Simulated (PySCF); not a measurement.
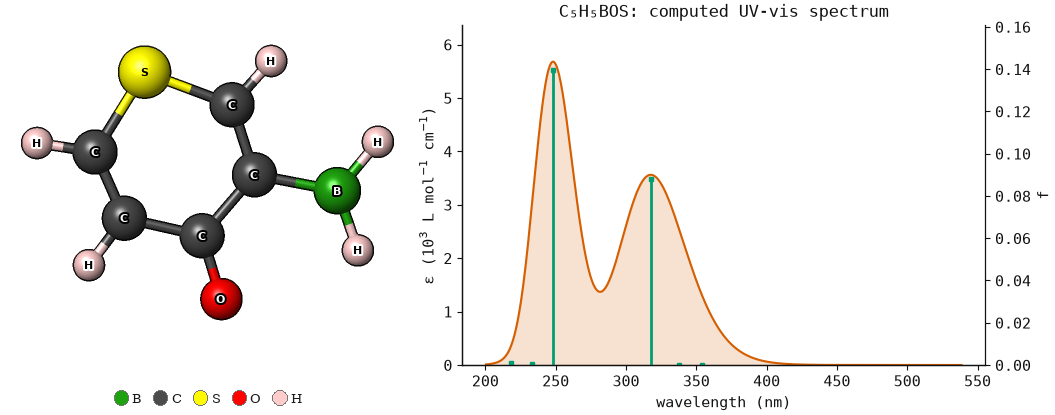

Computed absorption of C₅H₅BOS, SMILES Bc1csccc1=O. Vertical TDDFT excitations, PBE0/def2-SVPD, PySCF, at a GFN2-xTB geometry (no frequency check), gas phase. Only the first 6 singlet excitations are included; each is broadened by a Gaussian of 1/e half-width 0.40 eV. Sticks give oscillator strengths (right axis).

**Which of the computed transitions is the brightest, and what character does the calculation give it?**

S4 at 5.00 eV (248 nm), f = 0.140, mainly HOMO−1 → LUMO+1 (81 %).

**List the transitions behind the spectrum.**

```tsv
state	E (eV)	λ (nm)	f	main character
S1	3.50	354	0.000	HOMO → LUMO (94 %)
S2	3.67	337	0.000	HOMO → LUMO+1 (92 %)
S3	3.90	318	0.088	HOMO−1 → LUMO (98 %)
S4	5.00	248	0.140	HOMO−1 → LUMO+1 (81 %)
S5	5.31	233	0.001	HOMO−3 → LUMO (97 %)
S6	5.69	218	0.001	HOMO−4 → LUMO (97 %)
```

Note: the tight-binding geometry is rougher than a DFT one and adds to the error; core orbitals are frozen in the response.

Time and hardware: the TDDFT PBE0/def2-SVPD run behind this (13 atoms in its input) took 29 s of wall time on one thread of Arm Neoverse V2, with a peak memory of 0.9 GiB. The host was shared with other jobs, which can slow a run.
